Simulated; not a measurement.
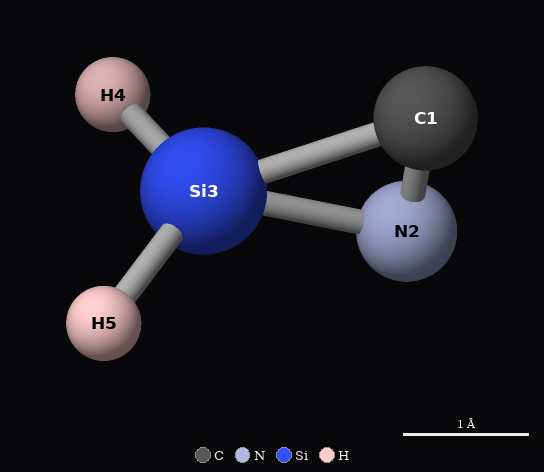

Figure made from data computed with an electronic-structure code.

The view is orthographic, and the bar gives the scale. State: neutral, doublet. Geometry: a frame of the PBE0-D4/def2-SVP trajectory.

Give an XYZ file in the frame of the picture: x to the right, y up, z towards the viewer, origin at the mean of the atomic positions.

```xyz
5
CH2NSi
C    1.40   0.59   0.33
N    1.25  -0.32  -0.43
Si  -0.37   0.01   0.04
H   -1.10   0.78  -0.84
H   -1.17  -1.05   0.90
```

The run behind this (5 atoms in its input) took 2.8 s of wall time on one thread (processor not recorded). The program was a development build.
